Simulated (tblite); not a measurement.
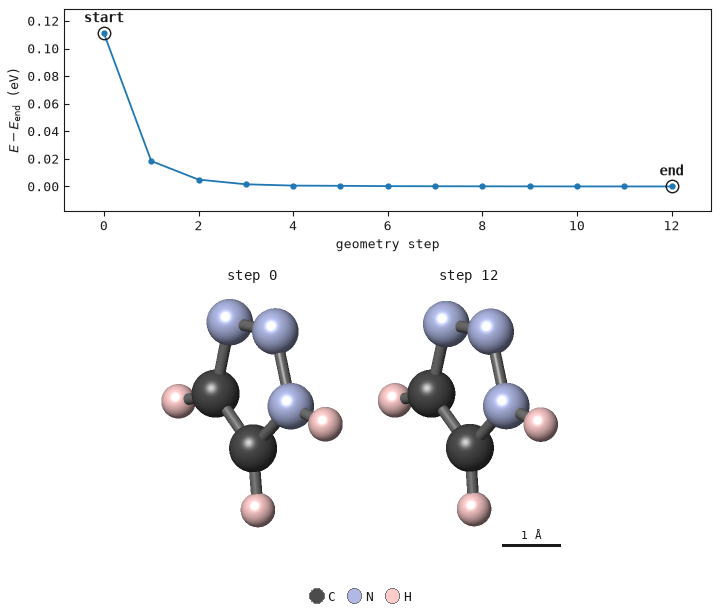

First and last geometry of a relaxation of C$_{2}$H$_{3}$N$_{3}$, with the history of the run. Style: ball-and-stick. Shown from a free direction.

All numbers below come from GFN2-xTB geometry optimisation, gas phase in tblite. 

What do the curves and the structures tell?

It converged. The energy falls by 0.111 eV in 12 geometry steps. An N atom moves most after the best rigid fit: 0.038 Å. Largest moves by element: N 0.038 Å, H 0.023 Å, C 0.019 Å. Near-neighbour distances that change, for instance: N–N 1.325 → 1.274 Å, C–N 1.379 → 1.353 Å, C–H 1.093 → 1.070 Å, C–C 1.365 → 1.375 Å. Among the angles between lasting bonds that change: C–N–N 107.0° → 109.5°, C–C–N 110.4° → 108.0°.
